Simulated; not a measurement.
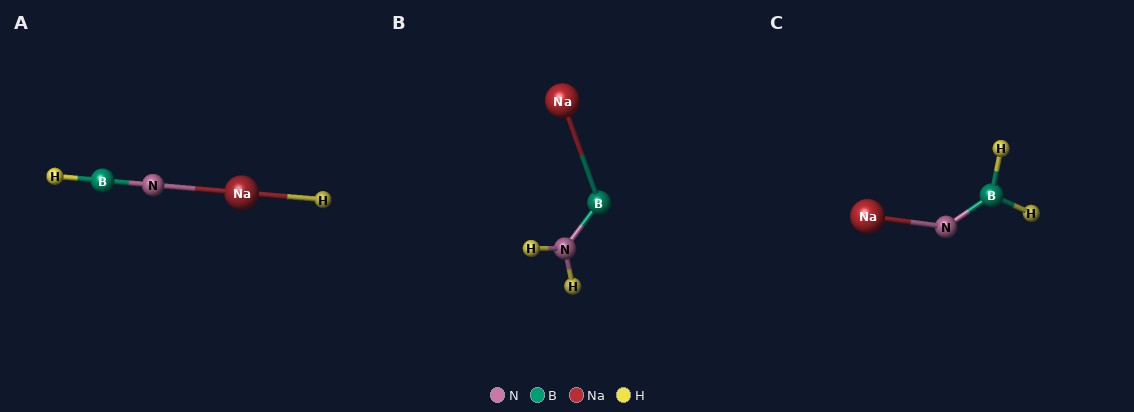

3 stationary structures of one formula. The species has charge −1 and is a spin singlet. Geometries: PBE-D4/def2-SVPD. Electronic energies: PBE-D4/def2-SVPD, without zero-point energy. No frequency run is at hand to confirm each as a minimum.

Which is lowest in energy, and by how much?

A is lowest (C∞v); C lies 22.9 kcal/mol above it (Cs), B lies 43.0 kcal/mol above it (Cs).

Time and hardware: 3 timed runs behind this (inputs of 5 atoms) took 15 to 29 s of wall time each, on 2 threads of Arm Neoverse V1. The hosts were shared with other jobs. The program was a development build.
